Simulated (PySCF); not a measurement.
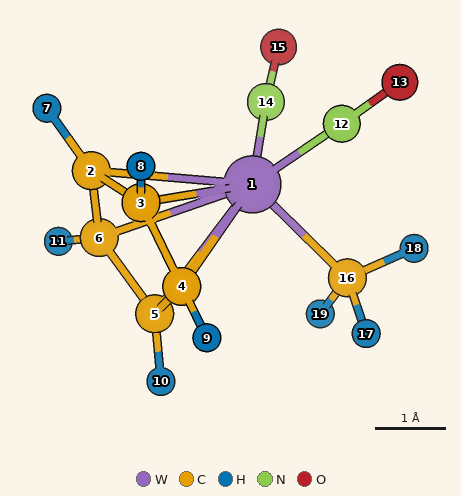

Figure 1. The starting structure (ball-and-stick view, seen at a tilt; atoms are numbered from 1 in the order of the input). Sticks mark near contacts. Bond lengths as drawn: C–C 1.35 to 1.52 Å, C–H 1.04 to 1.19 Å, C–W 2.16 to 2.38 Å, N–O 1.13 to 1.15 Å and N–W 1.75 to 1.89 Å.

# Geometry relaxation, with input and output: C$_{6}$H$_{8}$N$_{2}$O$_{2}$W

The run: geometry relaxation of C$_{6}$H$_{8}$N$_{2}$O$_{2}$W (WCp(NO)2Me), SMILES [CH3][W-]1234(<-[N]#[O+])(<-[N]#[O+])<-[cH]5[cH]->1[cH]->2[cH-]->3[cH]->45. Method and program: PBE0-D3(BJ)/def2-SVP geometry optimisation, gas phase (PySCF 2.14.0).

It belongs to a series of runs on one base structure; here: ligand: Cl to Me.

What the program printed
```
step   0  E = -559.50266812  max force = 0.131813
step   1  E = -559.54600169  max force = 0.038678
step   2  E = -559.55344805  max force = 0.020385
step   3  E = -559.55698900  max force = 0.010666
step   4  E = -559.55771658  max force = 0.006341
step   5  E = -559.55796694  max force = 0.001658
step   6  E = -559.55808705  max force = 0.002076
step   7  E = -559.55818890  max force = 0.002291
step   8  E = -559.55825664  max force = 0.001599
step   9  E = -559.55830397  max force = 0.001026
step  10  E = -559.55834040  max force = 0.001037
step  11  E = -559.55837388  max force = 0.001062
step  12  E = -559.55841333  max force = 0.001386
step  13  E = -559.55846081  max force = 0.001820
step  14  E = -559.55850552  max force = 0.001646
step  15  E = -559.55853740  max force = 0.001136
step  16  E = -559.55855900  max force = 0.000573
step  17  E = -559.55856595  max force = 0.000549
step  18  E = -559.55856557  max force = 0.000544
step  19  E = -559.55856633  max force = 0.000306
optimisation converged
```

Trajectory as extended XYZ (Å, eV, eV/Å), 6 of the 20 frames kept, from step=0 to step=19
```
19
Properties=species:S:1:pos:R:3:forces:R:3 step=0 energy=-15224.84308
W     0.2613    0.2503   -0.5146   -4.5473   2.4884  -0.8798
C     0.2511    1.3363    1.5910   -0.5547   1.6152   0.3494
C     1.2284    0.3655    1.5301    6.7781   2.1687   1.9123
C     0.7769   -0.8939    1.3866   -5.8512  -1.3187   0.2446
C    -0.7360   -0.7228    1.3438    2.0382   1.3240   0.9007
C    -0.9951    0.6993    1.4571   -0.5206  -2.1665   0.9084
H     0.4328    2.3924    1.8292   -0.0966  -0.2292  -0.4044
H     2.3865    0.5630    1.7384   -2.5755  -0.1536  -0.6973
H     1.1710   -1.8402    1.5653    1.3061  -1.6161  -0.0235
H    -1.4828   -1.4924    1.4403   -0.2421  -0.4276  -0.4286
H    -1.9818    1.1312    1.6480    0.1225   0.0517  -0.4856
N     1.6048    0.2363   -1.6326   -0.9646  -0.1945   0.7953
O     2.4447    0.2637   -2.3857    3.8318   0.0387  -3.1192
N    -0.5783    1.5271   -1.6238    2.0294  -1.9117   1.3842
O    -0.9842    2.3159   -2.3507   -0.8641   1.1620  -0.6582
C    -0.8177   -1.2783   -1.5856   -0.0042  -1.0339   0.1632
H    -0.4157   -2.2527   -1.2854    0.0559  -0.3709   0.0582
H    -0.7328   -1.2661   -2.6756    0.2421   0.3300  -0.2727
H    -1.8960   -1.3410   -1.3911   -0.1831   0.2440   0.2529
19
Properties=species:S:1:pos:R:3:forces:R:3 step=4 energy=-15226.34103
W     0.2159    0.2933   -0.5872   -0.2037   0.0362   0.0311
C     0.2623    1.3382    1.5513   -0.0145   0.0674  -0.0009
C     1.2913    0.3609    1.5497   -0.0800  -0.0937  -0.1151
C     0.6808   -0.9264    1.4566    0.1289   0.3260   0.0826
C    -0.7256   -0.7245    1.4195   -0.0647  -0.1313  -0.0736
C    -0.9925    0.6639    1.4756    0.1010  -0.0444   0.0678
H     0.4028    2.4169    1.6131    0.0116  -0.0072   0.0020
H     2.3588    0.5650    1.6066    0.0462  -0.0141   0.0057
H     1.2077   -1.8792    1.4508   -0.0595  -0.0328  -0.0407
H    -1.4709   -1.5140    1.3428   -0.0206   0.0064  -0.0080
H    -1.9724    1.1401    1.4738   -0.0061  -0.0433  -0.0169
N     1.6548    0.2412   -1.7007    0.2138   0.0176  -0.1523
O     2.6229    0.2519   -2.3593   -0.0949  -0.0284   0.1350
N    -0.5565    1.6063   -1.5881   -0.0281   0.0521   0.0245
O    -1.0700    2.5217   -2.1066    0.0960  -0.1243   0.0639
C    -0.8485   -1.3693   -1.4991   -0.0061   0.1043   0.0359
H    -0.4251   -2.3405   -1.1965    0.0106  -0.0199   0.0033
H    -0.7827   -1.2930   -2.5932   -0.0141  -0.0446  -0.0274
H    -1.9158   -1.3590   -1.2244   -0.0160  -0.0261  -0.0167
19
Properties=species:S:1:pos:R:3:forces:R:3 step=8 energy=-15226.35572
W     0.1891    0.2978   -0.5905   -0.0750   0.0565  -0.0304
C     0.2402    1.3435    1.5408    0.0549  -0.0367  -0.0057
C     1.2881    0.3825    1.5133   -0.0072   0.0394   0.0340
C     0.6989   -0.9095    1.4335   -0.0158  -0.0822  -0.0399
C    -0.7121   -0.7406    1.4061   -0.0093  -0.0039   0.0142
C    -1.0008    0.6425    1.4829   -0.0093   0.0008  -0.0252
H     0.3663    2.4234    1.6043   -0.0125   0.0051   0.0018
H     2.3562    0.5951    1.5539   -0.0206   0.0215   0.0017
H     1.2244   -1.8631    1.3894    0.0297   0.0366   0.0200
H    -1.4469   -1.5397    1.3278    0.0085  -0.0073   0.0083
H    -1.9932    1.0915    1.4832    0.0031   0.0088   0.0169
N     1.6828    0.2350   -1.6333   -0.0344  -0.0483   0.0349
O     2.7160    0.2224   -2.1808    0.0317   0.0157  -0.0276
N    -0.5525    1.6259   -1.5947    0.0563  -0.0184   0.0108
O    -1.0354    2.5561   -2.1126   -0.0076   0.0104  -0.0079
C    -0.8762   -1.3625   -1.5053    0.0031  -0.0405  -0.0135
H    -0.4512   -2.3316   -1.1924   -0.0069   0.0107   0.0010
H    -0.8099   -1.3114   -2.6021    0.0069   0.0167   0.0067
H    -1.9464   -1.3639   -1.2387    0.0044   0.0152   0.0000
19
Properties=species:S:1:pos:R:3:forces:R:3 step=11 energy=-15226.35891
W     0.1805    0.2970   -0.5896    0.0470  -0.0084   0.0211
C     0.2068    1.3384    1.5452   -0.0246   0.0274   0.0090
C     1.2705    0.3992    1.5219   -0.0098  -0.0289   0.0031
C     0.7063   -0.9060    1.4342    0.0129   0.0546   0.0014
C    -0.7074   -0.7622    1.4044    0.0017  -0.0097   0.0091
C    -1.0219    0.6166    1.4800   -0.0005  -0.0251  -0.0002
H     0.3110    2.4205    1.6155   -0.0038   0.0001  -0.0073
H     2.3325    0.6379    1.5692    0.0000  -0.0081  -0.0085
H     1.2580   -1.8439    1.3963    0.0027  -0.0097   0.0056
H    -1.4264   -1.5761    1.3317    0.0008  -0.0013  -0.0160
H    -2.0210    1.0504    1.4897   -0.0016  -0.0081  -0.0051
N     1.6960    0.2238   -1.5976    0.0387  -0.0038  -0.0369
O     2.7458    0.2162   -2.1144   -0.0406  -0.0073   0.0178
N    -0.5221    1.6308   -1.6131   -0.0167   0.0342  -0.0004
O    -0.9789    2.5643   -2.1496    0.0108  -0.0150   0.0040
C    -0.8783   -1.3545   -1.5272   -0.0166   0.0372   0.0136
H    -0.4704   -2.3295   -1.2133    0.0048  -0.0062   0.0010
H    -0.7912   -1.2894   -2.6214   -0.0020  -0.0136  -0.0058
H    -1.9525   -1.3399   -1.2774   -0.0031  -0.0084  -0.0056
19
Properties=species:S:1:pos:R:3:forces:R:3 step=15 energy=-15226.36336
W     0.1993    0.3110   -0.5753    0.0584  -0.0068  -0.0399
C     0.0643    1.3191    1.5681   -0.0143  -0.0033  -0.0148
C     1.1996    0.4657    1.5745   -0.0119   0.0496  -0.0260
C     0.7431   -0.8776    1.4524   -0.0160  -0.0339   0.0361
C    -0.6743   -0.8461    1.3700    0.0113   0.0126  -0.0218
C    -1.1002    0.5036    1.4461    0.0171   0.0046   0.0294
H     0.0776    2.4054    1.6463    0.0098   0.0017   0.0150
H     2.2391    0.7820    1.6544   -0.0078   0.0089   0.0215
H     1.3710   -1.7676    1.4391   -0.0190  -0.0043  -0.0281
H    -1.3240   -1.7107    1.2481    0.0047  -0.0069   0.0235
H    -2.1301    0.8572    1.4244   -0.0030  -0.0108  -0.0151
N     1.7397    0.2286   -1.5456   -0.0552  -0.0173   0.0420
O     2.7998    0.2080   -2.0376    0.0483   0.0017  -0.0280
N    -0.4454    1.6683   -1.6075    0.0072  -0.0247   0.0056
O    -0.8551    2.6129   -2.1608   -0.0256   0.0260   0.0017
C    -0.8488   -1.3171   -1.5635   -0.0155  -0.0232  -0.0127
H    -0.4691   -2.2993   -1.2348    0.0015   0.0054  -0.0071
H    -0.7168   -1.2601   -2.6541    0.0029   0.0173   0.0062
H    -1.9326   -1.2897   -1.3596    0.0070   0.0034   0.0125
19
Properties=species:S:1:pos:R:3:forces:R:3 step=19 energy=-15226.36415
W     0.2169    0.3130   -0.5720   -0.0074  -0.0147   0.0120
C    -0.0032    1.3090    1.5724   -0.0014   0.0036   0.0003
C     1.1657    0.5033    1.5966   -0.0025  -0.0158   0.0036
C     0.7659   -0.8590    1.4644    0.0001   0.0123  -0.0009
C    -0.6483   -0.8834    1.3543    0.0011  -0.0010  -0.0006
C    -1.1304    0.4477    1.4266    0.0003   0.0006  -0.0098
H    -0.0323    2.3943    1.6607   -0.0058  -0.0003  -0.0029
H     2.1876    0.8636    1.7076    0.0032  -0.0015  -0.0038
H     1.4257   -1.7253    1.4505    0.0064   0.0005   0.0043
H    -1.2599   -1.7746    1.2263   -0.0006   0.0006  -0.0040
H    -2.1738    0.7564    1.3779    0.0005   0.0027   0.0052
N     1.7616    0.2423   -1.5361    0.0124   0.0095  -0.0096
O     2.8206    0.2240   -2.0324   -0.0094   0.0020   0.0080
N    -0.4446    1.6755   -1.5855   -0.0002   0.0062   0.0002
O    -0.8812    2.6246   -2.1110    0.0042  -0.0049  -0.0019
C    -0.8172   -1.3090   -1.5856    0.0001   0.0106   0.0037
H    -0.4346   -2.2950   -1.2737    0.0068  -0.0023  -0.0054
H    -0.6802   -1.2276   -2.6737   -0.0079  -0.0001  -0.0027
H    -1.9010   -1.2862   -1.3828    0.0000  -0.0081   0.0042
```

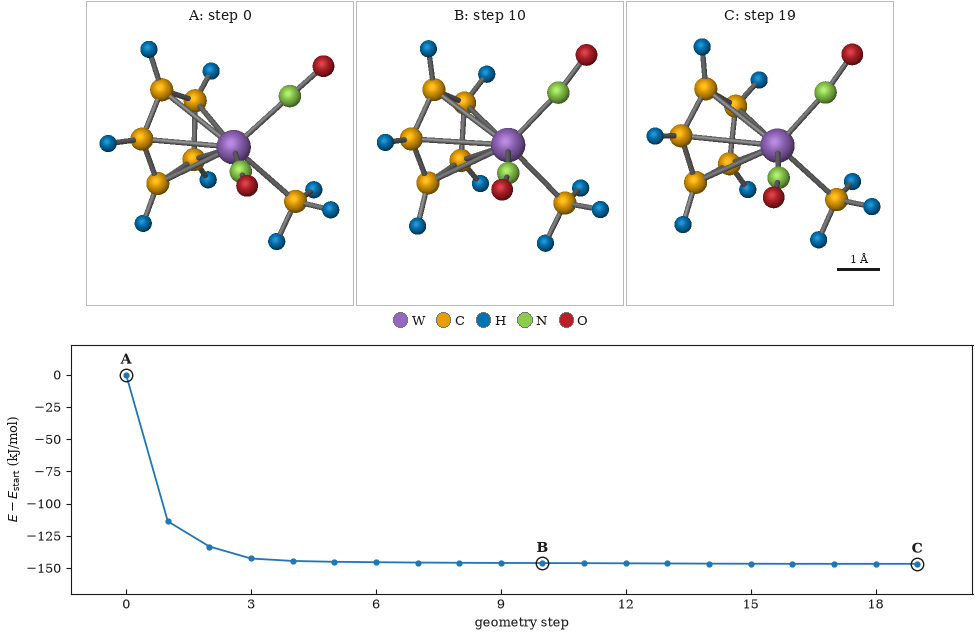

Figure 2. Frames of the relaxation (ball-and-stick view, seen at a tilt) above the curves, on which the letters mark them (steps are counted from 0).

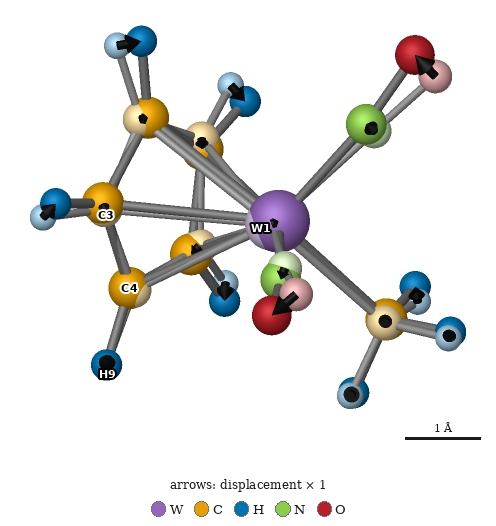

Figure 3. Start (faint) and end (solid) with the displacements as black arrows, at true length (ball-and-stick view, seen at a tilt). The two geometries are laid on each other by the best rigid fit. O13 moves most after the best rigid fit: 0.43 Å. Largest moves by element: O 0.43 Å, H 0.33 Å, N 0.21 Å, C 0.17 Å, W 0.10 Å. Distances before and after: W1–C4 2.278 → 2.413 Å, W1–C3 2.265 → 2.375 Å, C4–C5 1.523 → 1.419 Å, W1–C5 2.323 → 2.427 Å. Among the angles that change: W1–C6–H11 134.0° → 120.9°, W1–C4–H9 133.3° → 120.9°, W1–C5–H10 132.0° → 120.7°. The energy falls by 146.8 kJ/mol in 19 geometry steps. Largest force component: 6.8 eV/Å at the start, 0.016 eV/Å at the end. (Atoms are counted from 1 in the order of the input.)

This output came from the following input.

Input
```
{"job": {"xc": "PBE0", "basis": "def2-SVP", "d3": "d3bj", "grid": 1, "maxiter": 30, "shake": 0.03, "kind": "geom"}, "charge": 0, "multiplicity": 1}
W      0.261290     0.250280    -0.514630
C      0.251150     1.336310     1.590990
C      1.228440     0.365470     1.530080
C      0.776910    -0.893910     1.386570
C     -0.735970    -0.722750     1.343770
C     -0.995130     0.699270     1.457100
H      0.432790     2.392390     1.829150
H      2.386490     0.562960     1.738420
H      1.171020    -1.840210     1.565280
H     -1.482840    -1.492440     1.440300
H     -1.981760     1.131240     1.648020
N      1.604800     0.236270    -1.632580
O      2.444730     0.263680    -2.385650
N     -0.578290     1.527080    -1.623790
O     -0.984160     2.315890    -2.350710
C     -0.817710    -1.278270    -1.585630
H     -0.415700    -2.252720    -1.285390
H     -0.732780    -1.266060    -2.675580
H     -1.896040    -1.341030    -1.391100
```

The first line tells a small driver script what to run in PySCF; the rest is the geometry in Å.

Command:
```bash
OMP_NUM_THREADS=1 python <driver script> task.json out
```

Key numbers

| quantity | value |
| --- | --- |
| outcome | converged |
| total energy | −559.558566 hartree |
| dipole moment | 3.90 D |
| point group | C1 |
| hardware | 1 CPU thread, shared host |
| wall time | 10 min |
| peak memory | 1.1 GiB |

Hardware: one thread of Arm Neoverse V2. The machine was shared with other jobs.
